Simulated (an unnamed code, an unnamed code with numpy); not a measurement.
## AlN (6H polytype, cell built by hand): Seebeck coefficient, 300 K against p-type doping, fitted and tested on a withheld row

System: AlN (6H polytype, cell built by hand), 6 Al and 6 N in the cell, space group P6_3mc. Cell as run: a = 3.094, b = 3.094, c = 15.081 Å, angles 90.0, 90.0, 120.0°, 12 atoms. From the study “Band extrema and thermoelectric coefficients of AlN (6H polytype, cell built by hand)”.

Method: DFT r2SCAN, scalar-relativistic, plane waves, PAW; PAW set soft_1 (unnamed code). Settings shared by all rows: cutoff 600 eV. Semilocal functionals usually give gaps that are too small, and light masses that are too light along with them. The cell was built by hand with ideal stacking and relaxed free-standing, without a substrate.

Boltzmann transport in rigid bands with a constant relaxation time, without phonon drag. Mean of the diagonal.

Computed values, one withheld:

```tsv
p-type doping (cm⁻³)	Seebeck coefficient, 300 K (μV/K)
1.000e17	884.9
1.000e18	686.6
3.000e18	592.1
1.000e19	489.2
3.000e19	396.8
1.000e20	299.8
3.000e20	?
1.000e21	136.6
```

Fit the rows given and predict the Seebeck coefficient, 300 K at p-type doping = 3.000e20 cm⁻³.

**Law.** For a non-degenerate semiconductor the Seebeck coefficient moves by (k/e) ln 10 = 198 μV/K for each decade of carriers, a straight line in log10 n. Only rows with |S| over 200 μV/K (a picked bound, near the onset of degeneracy) and past any maximum of |S| are used. In symbols, S = c0 + c1 log10 n, with Seebeck coefficient, 300 K in μV/K.

**Fit.** Least squares on 6 rows: the means are 18.659 for log10 n and 558.233 for the value; the sums about the means are Sxx = 5.80337 and Sxy = -1134.85. So c1 = Sxy/Sxx = -195.55 and c0 = 558.233 − c1 × 18.659 = 4207.

```tsv
p-type doping (cm⁻³)	log10 n	computed	fit	computed − fit
1.000e17	17	884.9	882.65	2.25
1.000e18	18	686.6	687.10	-0.50
3.000e18	18.477	592.1	593.82	-1.72
1.000e19	19	489.2	491.55	-2.35
3.000e19	19.477	396.8	398.27	-1.47
1.000e20	20	299.8	296.00	3.80
```

The slope is -196 μV/K a decade, 99 % of the non-degenerate 198.

**Prediction.** At p-type doping = 3.000e20 cm⁻³, log10 n = 20.477, so the law predicts 202.72 μV/K. The computed value is 218.2 μV/K, 15.48 above the prediction (7.6 % of it). The row lies beyond the fitted rows, so this is an extrapolation. The miss is 6.9 times the rms residual of the fit, 2.25.

So the prediction fails: the law follows the fitted rows but not this one.

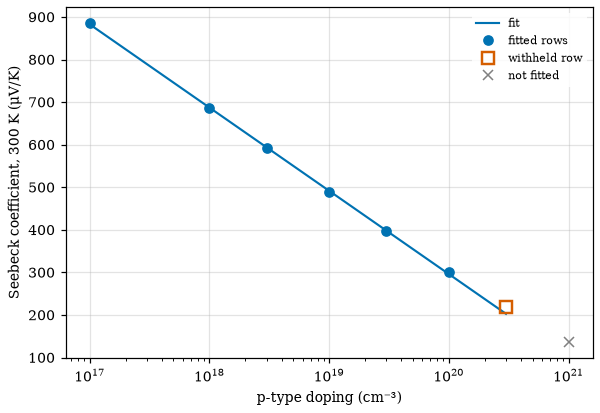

The rows, the fitted law and the withheld row.

Wall times in the study that this comes from, which may hold more runs than are used here (unnamed code, r2SCAN, AlN, 12 atoms, cutoff 600 eV), all on 4 threads of Arm Neoverse V2, shared host:

| run | k-mesh | dense mesh | runs | wall time |
| --- | --- | --- | --- | --- |
| SCF | 6×6×2 | – | 1 | 4.7 s |
| cell relaxation | 9×9×2 | – | 2 | 18 to 48 s each |
| SCF, dense-mesh levels and bands, from a saved state | 9×9×2 | 18×18×4 | 1 | 46 s |
| SCF and states at listed k-points, from a saved state | 9×9×2 | – | 1 | 50 s |

Each time is that of one step. Some steps read the files of earlier runs, which need not all be listed here.

[Launcher and loader lines and one remark on files are left out of these logs.]

[Logs are printed without paths, hosts, clocks, repeated set-up lines and the standing remarks that a program may print on its own settings, such as how far it seeks lower states.]

[Hosts, paths, dates, database ids (printed as entryN), source tags and the programs' standing remarks are cut or masked in the printed files.]
